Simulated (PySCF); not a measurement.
# C₃H₁₁NP₂Si (SMILES C=CN(C)[SiH](P)P): what the fields show

Input

```
{"job": {"kind": "nmr", "xc": "PBE0", "basis": "pcSseg-1"}, "charge": 0, "multiplicity": 1}
C     -2.581637     0.989073     0.533828
C     -1.263670     0.929011     0.399172
N     -0.521425    -0.119322    -0.109691
C     -1.242237    -1.306495    -0.500054
Si     1.155021     0.063831    -0.502519
P      2.081768    -1.988900    -0.382297
P      1.951902     1.602504     0.935308
H     -3.038966     1.859938     0.965649
H     -3.245846     0.202338     0.226857
H     -0.647505     1.762297     0.719039
H     -1.842647    -1.672796     0.335273
H     -0.530372    -2.079334    -0.787656
H     -1.902859    -1.105852    -1.347622
H      1.321690     0.468033    -1.918992
H      1.863381    -2.150182     0.974446
H      3.368814    -1.531679    -0.177727
H      3.272269     1.421054     0.564283
H      1.793559     2.662800     0.061047
```

Command:

```sh
OMP_NUM_THREADS=1 python probes_run.py task.json out
```

Geometry: GFN2-xTB.

Theory: PBE0/pcSseg-1, SCF density, gas phase, non-relativistic in PySCF.

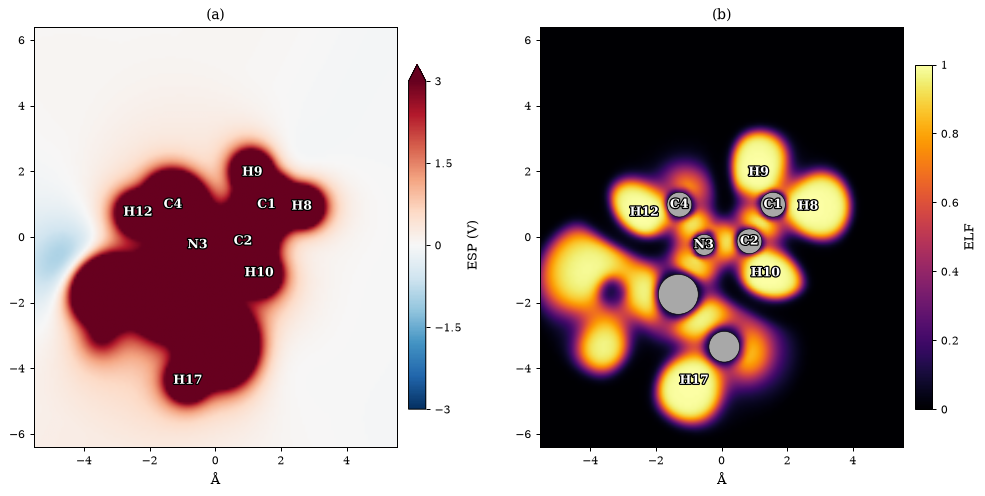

Figure 1. (a) molecular electrostatic potential; (b) ELF on the plane of atoms N3, C2 and H10. Grey discs cover the atomic cores in the ELF map.

Q: Read the bonding off the picture.

A:
- The section cuts through C, N and H sites.
- C–C (1.33 Å): the ELF peaks at about 0.95 between the atoms: a short, multiple covalent bond.
- C–N (1.38 Å): the ELF peaks at about 0.90 between the atoms (a covalent bond).
- C–H (1.07 Å): the ELF climbs to about 1 towards the hydrogen, as it does in any bond to H; a covalent bond by its length.
- C–N (1.44 Å): the ELF peaks at about 0.95 between the atoms, as expected for a covalent bond.
- The ELF also peaks beside P6, away from the bonds: lone-pair regions.
- In this plane, outside the dense part of the molecule, the potential is most negative (−0.9 V) near P6, which lies off the plane.

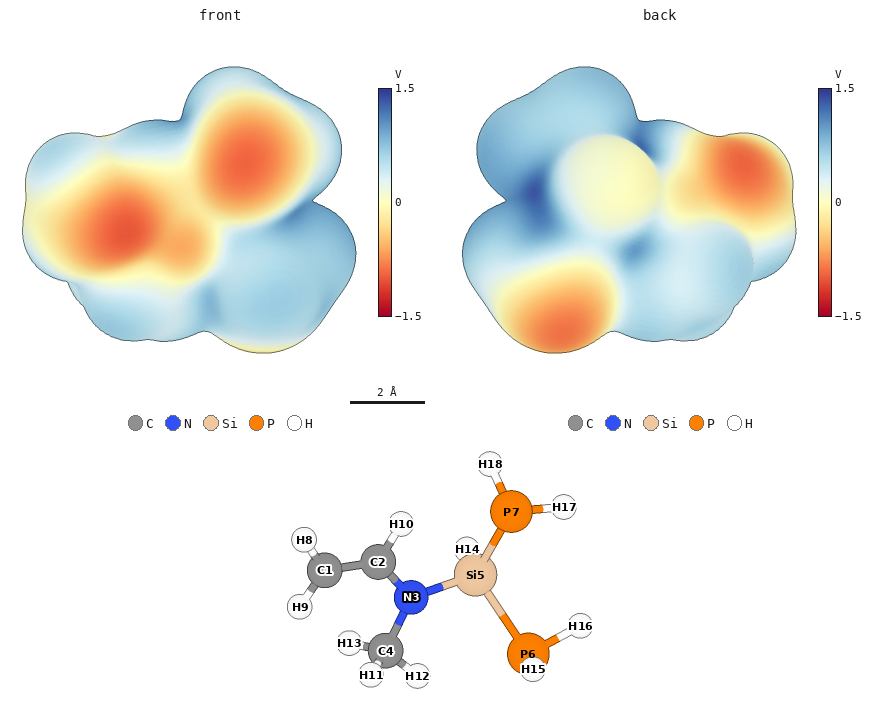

Figure 2. The molecular electrostatic potential painted on the density surface at 0.002 e/bohr³, seen from the front and from behind; the colour scale runs from red (negative) to blue (positive). The bare structure is drawn below in the same view.

Q: Which sites attract a positive test charge, and which a negative one?

A: A positive charge is drawn to the negative regions and a negative charge to the positive ones. The most negative region (about −1.0 V, or −23 kcal/mol for a unit charge) lies over C1, C2 and P7, the most positive (about +1.2 V, or +28 kcal/mol for a unit charge) over Si5.

Q: What dipole moment does the calculation give?

A: Its dipole moment is 1.00 D.

Time and hardware: the PBE0/pcSseg-1 NMR shielding run behind this (18 atoms in its input) took 40 s of wall time on one thread of Arm Neoverse V2, with a peak memory of 0.91 GiB. The host was shared, so the time is rough.
